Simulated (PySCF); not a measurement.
# C2H4FNSi (SMILES C[SiH](F)C#N) at 6 levels

Aim: a comparison of 6 runs (HF/3-21G, PBE/STO-3G, B3LYP/6-31G*, CAM-B3LYP/def2-SVP, PBE0/def2-SVP, r2SCAN/cc-pVTZ) of C2H4FNSi. 

The calculation is run with PySCF 2.14.0.

## (1) Starting point

C2H4FNSi has 9 atoms, charge 0, and is taken as a singlet. SMILES: `C[SiH](F)C#N`. The coordinates come from a PBE0-D4/def2-TZVP relaxation.

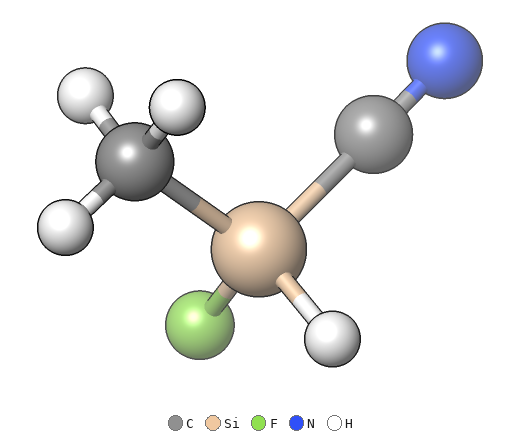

The structure, seen from a chosen angle (carbon grey, silicon light orange, fluorine green, nitrogen blue, hydrogen white).

## (2) Energy and gradient at HF/3-21G (run 1)

Input file run.py:

```python
import pyscf.grad
from pyscf import gto

mol = gto.Mole()
mol.atom = '''
C   -0.717500  -1.017000  -0.140800
Si   0.644100   0.121300   0.350100
F    2.026300  -0.332000  -0.296700
C    0.289000   1.816200  -0.310900
N    0.023600   2.863900  -0.708600
H   -0.524900  -2.026700   0.229000
H   -1.665300  -0.671400   0.279800
H   -0.817900  -1.055800  -1.227400
H    0.831200   0.255200   1.808400
'''
mol.basis = '3-21g'
mol.spin = 0
mol.charge = 0
mol.max_memory = 1860
mol.verbose = 4
mol.build()

calc0 = mol.RHF()
calc0.conv_tol = 1e-10
calc0.kernel()
if not calc0.converged:
    calc0 = calc0.newton().run(calc0.mo_coeff, calc0.mo_occ)

e_final = calc0.e_tot
print(f'total energy: {e_final:.8f} hartree')
grad = calc0.Gradients().kernel()
calc0.analyze()
```

Run with:

```sh
$ OMP_NUM_THREADS=1 python run.py
```

What it wrote:

```text
PySCF version 2.14.0

[... 83 lines left out ...]
One-electron Energy =                -1125.890741781459155
[... 7 lines left out ...]
MO #3   energy= -15.5276443353143  occ= 2
[... 5 lines left out ...]
MO #9   energy= -4.29805754644474  occ= 2
[... 5 lines left out ...]
MO #15  energy= -0.667501869314903 occ= 2
[... 5 lines left out ...]
MO #21  energy= -0.514150688413079 occ= 2
[... 5 lines left out ...]
MO #27  energy= 0.255680450054796  occ= 0
[... 5 lines left out ...]
MO #33  energy= 0.400755017185362  occ= 0
[... 5 lines left out ...]
MO #39  energy= 0.954068028903676  occ= 0
[... 5 lines left out ...]
MO #45  energy= 1.3061047313133    occ= 0
[... 5 lines left out ...]
MO #51  energy= 1.75921596838259   occ= 0
[... 5 lines left out ...]
MO #57  energy= 3.84418506610192   occ= 0
[... 30 lines left out ...]
pop of  2 F 3px           0.00181
pop of  2 F 3py           0.00105
pop of  2 F 3pz           0.00141
pop of  3 C 1s            1.99975
pop of  3 C 2s            1.09277
pop of  3 C 3s            0.01254
pop of  3 C 2px           0.98288
pop of  3 C 2py           1.11970
pop of  3 C 2pz           0.99171
pop of  3 C 3px           0.00297
pop of  3 C 3py           0.02078
pop of  3 C 3pz           0.00499
pop of  4 N 1s            1.99968
pop of  4 N 2s            1.56305
pop of  4 N 3s            0.00918
pop of  4 N 2px           1.03493
pop of  4 N 2py           1.43023
pop of  4 N 2pz           1.07472
pop of  4 N 3px           0.00036
pop of  4 N 3py           0.00176
pop of  4 N 3pz           0.00045
pop of  5 H 1s            0.86918
pop of  5 H 2s            0.00870
pop of  6 H 1s            0.86735
pop of  6 H 2s            0.00860
pop of  7 H 1s            0.86536
pop of  7 H 2s            0.00906
pop of  8 H 1s            1.12064
pop of  8 H 2s            0.00270
 ** Mulliken atomic charges  **
charge of    0C =     -0.57055
charge of    1Si =      1.14169
charge of    2F =     -0.47710
charge of    3C =     -0.22809
charge of    4N =     -0.11436
charge of    5H =      0.12212
charge of    6H =      0.12405
charge of    7H =      0.12558
charge of    8H =     -0.12334
Dipole moment(X, Y, Z, Debye): -1.50534, -2.99583,  1.58783
```

Wall time 2.8 s (1 thread of Intel Xeon at 2.70GHz, shared host); peak memory 0.13 GiB.

## (3) Energy and forces at PBE/STO-3G (run 2)

Input file input.xyz:

```xyz
9

C     -0.717500    -1.017000    -0.140800
Si     0.644100     0.121300     0.350100
F      2.026300    -0.332000    -0.296700
C      0.289000     1.816200    -0.310900
N      0.023600     2.863900    -0.708600
H     -0.524900    -2.026700     0.229000
H     -1.665300    -0.671400     0.279800
H     -0.817900    -1.055800    -1.227400
H      0.831200     0.255200     1.808400
```

Input file job.py:

```python
from pyscf import gto, dft

mol = gto.M(
    atom='input.xyz',
    spin=0,
    verbose=4,
    basis='sto-3g',
    max_memory=1860,
)

mf = dft.RKS(mol, xc='pbe')
mf.conv_tol = 1e-10
mf.grids.level = 5
mf.kernel()
if not mf.converged:
    mf = mf.newton().run(mf.mo_coeff, mf.mo_occ)

energy = mf.e_tot
print('Final energy', energy)
grad = mf.nuc_grad_method().kernel()
dip = mf.dip_moment()
pop, q = mf.mulliken_pop()
```

Run with:

```sh
$ OMP_NUM_THREADS=1 python job.py
```

What it wrote:

```text
PySCF version 2.14.0

[... 82 lines left out ...]
converged SCF energy = -515.825708838605
Final energy -515.8257088386047
[... 12 lines left out ...]
Dipole moment(X, Y, Z, Debye): -0.01254, -3.12107,  1.19217
[... 4 lines left out ...]
pop of  0 C 2py           1.06078
pop of  0 C 2pz           1.04761
pop of  1 Si 1s           1.99952
pop of  1 Si 2s           1.98253
pop of  1 Si 3s           1.19193
pop of  1 Si 2px          1.95642
pop of  1 Si 2py          1.95531
pop of  1 Si 2pz          1.95740
pop of  1 Si 3px          0.63959
pop of  1 Si 3py          0.70710
pop of  1 Si 3pz          0.80407
pop of  2 F 1s            1.99905
pop of  2 F 2s            1.96576
pop of  2 F 2px           1.55788
pop of  2 F 2py           1.85244
pop of  2 F 2pz           1.82969
pop of  3 C 1s            1.99365
pop of  3 C 2s            1.23901
pop of  3 C 2px           0.97032
pop of  3 C 2py           0.96999
pop of  3 C 2pz           0.96881
pop of  4 N 1s            1.99704
pop of  4 N 2s            1.81341
pop of  4 N 2px           1.03839
pop of  4 N 2py           1.28489
pop of  4 N 2pz           1.06656
pop of  5 H 1s            0.91156
pop of  6 H 1s            0.90806
pop of  7 H 1s            0.90817
pop of  8 H 1s            1.10867
 ** Mulliken atomic charges  **
charge of    0C =     -0.42278
charge of    1Si =      0.80613
charge of    2F =     -0.20482
charge of    3C =     -0.14179
charge of    4N =     -0.20029
charge of    5H =      0.08844
charge of    6H =      0.09194
charge of    7H =      0.09183
charge of    8H =     -0.10867
```

Wall time 13 s (1 thread of Intel Xeon at 2.70GHz, shared host); peak memory 0.39 GiB.

Runs 3 to 4 aren't shown in full; the table further down has their settings and results.

## (4) Energy and gradient at PBE0/def2-SVP (run 5)

Input file run.py:

```python
import pyscf.grad
from pyscf import gto, dft

mol = gto.M(
    atom='''
C     -1.355878    -1.921851    -0.266073
Si     1.217173     0.229224     0.661593
F      3.829152    -0.627389    -0.560682
C      0.546131     3.432121    -0.587516
N      0.044598     5.411987    -1.339060
H     -0.991917    -3.829908     0.432747
H     -3.146961    -1.268762     0.528745
H     -1.545607    -1.995173    -2.319450
H      1.570740     0.482258     3.417381
''',
    unit='bohr',
    basis='def2-svp',
    spin=0,
    verbose=4,
    max_memory=1860,
)

mf = dft.RKS(mol)
mf.xc = 'pbe0'
mf.conv_tol = 1e-10
mf.grids.level = 5
mf.kernel()
if not mf.converged:
    mf = mf.newton().run(mf.mo_coeff, mf.mo_occ)

e_final = mf.e_tot
print('E = %.10f Eh' % e_final)
grad = mf.Gradients().kernel()
mf.analyze()
```

Run with:

```sh
$ OMP_NUM_THREADS=1 python run.py
```

What it wrote:

```text
PySCF version 2.14.0

[... 91 lines left out ...]
Total Energy =                        -522.116829738446199
[... 10 lines left out ...]
MO #4   energy= -10.262097916687   occ= 2
[... 8 lines left out ...]
MO #13  energy= -0.614058433257556 occ= 2
[... 8 lines left out ...]
MO #22  energy= -0.372374242433197 occ= 2
[... 8 lines left out ...]
MO #31  energy= 0.138281257994314  occ= 0
[... 8 lines left out ...]
MO #40  energy= 0.509884166669041  occ= 0
[... 8 lines left out ...]
MO #49  energy= 0.679498586693106  occ= 0
[... 8 lines left out ...]
MO #58  energy= 1.17553546286984   occ= 0
[... 8 lines left out ...]
MO #67  energy= 1.62309827364863   occ= 0
[... 8 lines left out ...]
MO #76  energy= 1.96844698500665   occ= 0
[... 8 lines left out ...]
MO #85  energy= 2.87590445639583   occ= 0
[... 8 lines left out ...]
MO #94  energy= 3.5576136527486    occ= 0
[... 67 lines left out ...]
pop of  4 N 2pz           1.08351
pop of  4 N 3px           0.00066
pop of  4 N 3py           0.00350
pop of  4 N 3pz           0.00086
pop of  4 N 3dxy          0.00277
pop of  4 N 3dyz          0.00368
pop of  4 N 3dz^2         0.00158
pop of  4 N 3dxz          0.00051
pop of  4 N 3dx2-y2       0.00419
pop of  5 H 1s            0.85842
pop of  5 H 2s            0.00784
pop of  5 H 2px           0.00010
pop of  5 H 2py           0.00102
pop of  5 H 2pz           0.00013
pop of  6 H 1s            0.85464
pop of  6 H 2s            0.00773
pop of  6 H 2px           0.00098
pop of  6 H 2py           0.00015
pop of  6 H 2pz           0.00017
pop of  7 H 1s            0.85517
pop of  7 H 2s            0.00837
pop of  7 H 2px           0.00011
pop of  7 H 2py           0.00006
pop of  7 H 2pz           0.00105
pop of  8 H 1s            1.09782
pop of  8 H 2s            0.00537
pop of  8 H 2px           0.00037
pop of  8 H 2py           0.00012
pop of  8 H 2pz           0.00416
 ** Mulliken atomic charges  **
charge of    0C =     -0.57356
charge of    1Si =      1.05466
charge of    2F =     -0.46405
charge of    3C =     -0.16625
charge of    4N =     -0.14702
charge of    5H =      0.13250
charge of    6H =      0.13633
charge of    7H =      0.13523
charge of    8H =     -0.10784
Dipole moment(X, Y, Z, Debye): -1.14906, -3.18448,  1.32532
```

Wall time 36 s (1 thread of Intel Xeon at 2.70GHz, shared host); peak memory 0.93 GiB.

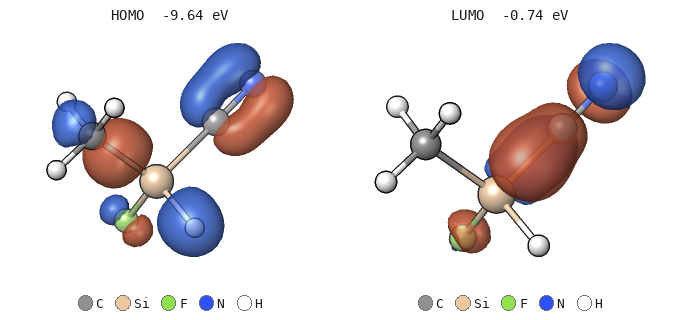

Frontier orbitals of this run, surfaces at ±0.2 Å^-3/2.

## (5) Energy and forces at r2SCAN/cc-pVTZ (run 6)

Input file input.py:

```python
# C[SiH](F)C#N
from pyscf import gto, dft

system = gto.M(
    atom='''
C   -0.717500  -1.017000  -0.140800
Si   0.644100   0.121300   0.350100
F    2.026300  -0.332000  -0.296700
C    0.289000   1.816200  -0.310900
N    0.023600   2.863900  -0.708600
H   -0.524900  -2.026700   0.229000
H   -1.665300  -0.671400   0.279800
H   -0.817900  -1.055800  -1.227400
H    0.831200   0.255200   1.808400
''',
    max_memory=1860,
    basis='cc-pvtz',
    verbose=4,
    spin=0,
    charge=0,
)

calc0 = dft.RKS(system, xc='r2scan')
calc0.conv_tol = 1e-10
calc0.grids.level = 5
calc0.kernel()
if not calc0.converged:
    calc0 = calc0.newton().run(calc0.mo_coeff, calc0.mo_occ)

e_final = calc0.e_tot
print('E = %.10f Eh' % e_final)
grad = calc0.nuc_grad_method().kernel()
calc0.analyze()
```

Run with:

```sh
$ OMP_NUM_THREADS=1 python input.py
```

What it wrote:

```text
PySCF version 2.14.0

[... 105 lines left out ...]
MO #1   energy= -65.9048272778845  occ= 2
[... 18 lines left out ...]
MO #20  energy= -0.34613753002241  occ= 2
[... 18 lines left out ...]
MO #39  energy= 0.309559299071298  occ= 0
[... 18 lines left out ...]
MO #58  energy= 0.672743363519009  occ= 0
[... 18 lines left out ...]
MO #77  energy= 1.12746600005851   occ= 0
[... 18 lines left out ...]
MO #96  energy= 1.59581124955341   occ= 0
[... 18 lines left out ...]
MO #115 energy= 2.72490226139975   occ= 0
[... 18 lines left out ...]
MO #134 energy= 3.15981648550022   occ= 0
[... 18 lines left out ...]
MO #153 energy= 3.87074710783562   occ= 0
[... 18 lines left out ...]
MO #172 energy= 4.70872303422248   occ= 0
[... 18 lines left out ...]
MO #191 energy= 5.82806168131609   occ= 0
[... 18 lines left out ...]
MO #210 energy= 14.9097317898879   occ= 0
[... 183 lines left out ...]
pop of  6 H 3dx2-y2       0.00006
pop of  7 H 1s            0.84070
pop of  7 H 2s            0.00493
pop of  7 H 3s            0.00235
pop of  7 H 2px           0.00012
pop of  7 H 2py           0.00007
pop of  7 H 2pz           0.00052
pop of  7 H 3px           0.00013
pop of  7 H 3py           0.00013
pop of  7 H 3pz           0.00012
pop of  7 H 3dxy          0.00001
pop of  7 H 3dyz          0.00004
pop of  7 H 3dz^2         0.00004
pop of  7 H 3dxz          0.00004
pop of  7 H 3dx2-y2       0.00001
pop of  8 H 1s            1.09726
pop of  8 H 2s            0.00433
pop of  8 H 3s            0.00088
pop of  8 H 2px           0.00089
pop of  8 H 2py           0.00037
pop of  8 H 2pz           0.00519
pop of  8 H 3px           0.00011
pop of  8 H 3py           0.00010
pop of  8 H 3pz           0.00009
pop of  8 H 3dxy          0.00003
pop of  8 H 3dyz          0.00004
pop of  8 H 3dz^2         0.00053
pop of  8 H 3dxz          0.00008
pop of  8 H 3dx2-y2       0.00002
 ** Mulliken atomic charges  **
charge of    0C =     -0.63464
charge of    1Si =      1.10912
charge of    2F =     -0.48749
charge of    3C =     -0.17280
charge of    4N =     -0.15591
charge of    5H =      0.14846
charge of    6H =      0.15238
charge of    7H =      0.15079
charge of    8H =     -0.10991
Dipole moment(X, Y, Z, Debye): -1.07772, -3.33689,  1.31053
```

Run time: 5.1 min. Hardware: 1 thread of Intel Xeon at 2.70GHz, shared host; peak memory 1.7 GiB.

## (6) All runs side by side

```csv
run,level,integration grid,energy (Eh),dipole moment (D),HOMO energy (eV),LUMO energy (eV),wall time
1,HF/3-21G,–,-518.164761,3.71,-12.82,3.41,2.8 s
2,PBE/STO-3G,5,-515.825709,3.34,-4.05,2.61,13 s
3,B3LYP/6-31G* (spherical functions),5,-522.763758,3.65,-9.21,-0.80,35 s
4,CAM-B3LYP/def2-SVP,5,-522.407462,3.60,-10.99,0.49,48 s
5,PBE0/def2-SVP,5,-522.116830,3.64,-9.64,-0.74,36 s
6,r2SCAN/cc-pVTZ,5,-522.728642,3.74,-8.62,-1.67,5.1 min
```

## (7) What came out

| quantity | value |
| --- | --- |
| run 6: total energy | -522.72864 Eh |
| run 6: dipole moment | 3.74 D |
| run 6: HOMO energy | -8.62 eV |
| run 6: LUMO energy | -1.67 eV |
| run 6: HOMO–LUMO gap | 6.95 eV |
| run 6: largest force on an atom | 0.595 eV/Å |

What this shows: The dipole moment runs from 3.34 D (PBE/STO-3G) to 3.74 D (r2SCAN/cc-pVTZ). The two ends differ in method and basis. The HOMO–LUMO gap runs from 6.67 eV (PBE/STO-3G) to 16.23 eV (HF/3-21G). Totals of different functionals can't be ranked against each other. In run 2 the basis is minimal, so dipoles, gaps and forces are rough. All runs together took 7.4 min, the longest 5.1 min.
